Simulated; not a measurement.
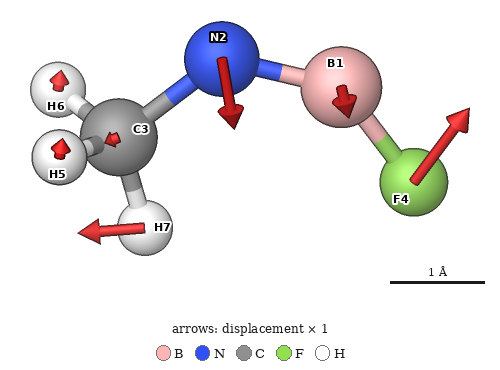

This is a relaxation of CH$_{3}$BFN. The starting structure is drawn; red arrows show the displacements, at their true length. The two geometries are superimposed by the best rigid fit.

A ball-and-stick model, seen at a tilt.

It is one of the separated products of a reaction.

Method: RKS PBE0-D4/def2-TZVP.

Input
```yaml
crystal:
  periodic: [false, false, false]
  atoms:
    - {symbol: B, position_ang: [0.257124, 0.279865, 0.507427]}
    - {symbol: N, position_ang: [-0.336648, -0.332620, -0.499144]}
    - {symbol: C, position_ang: [-1.525010, -1.127600, -0.407637]}
    - {symbol: F, position_ang: [0.105838, 0.450801, 1.849267]}
    - {symbol: H, position_ang: [-2.313429, -0.723765, -1.055618]}
    - {symbol: H, position_ang: [-1.337711, -2.148697, -0.763796]}
    - {symbol: H, position_ang: [-1.950197, -1.211485, 0.604420]}
basis:
  gaussian: {orbitals: def2-TZVP}
hamiltonian: {xc: pbe0, dispersion: d4}
relax: {f_tol: 0.005, max_steps: 200}
```

Run as
```bash
dft run in.yaml --threads 4 --pin off --events-out ev --progress --plain --max-ram 9574MiB
```

Q: What did the optimiser do to the structure, and how much energy did it gain?

A: F4 moves most after the best rigid fit: 1.06 Å. By element the largest moves are F 1.06 Å, N 0.85 Å, H 0.73 Å, B 0.38 Å, C 0.17 Å. Among the contacts that change: B1–N2 1.319 → 1.233 Å, B1–F4 1.361 → 1.298 Å, N2–C3 1.433 → 1.404 Å. Bond angles that change, for instance: B1–N2–C3 125.6° → 180.0°, N2–B1–F4 139.5° → 180.0°, N2–C3–H7 114.9° → 111.2°. After 9 geometry steps the energy has fallen by 162.5 kJ/mol. The largest force component goes from 4.4 to 0.0019 eV/Å. Cost: 14 s on 4 threads of Arm Neoverse V1, on a shared host.
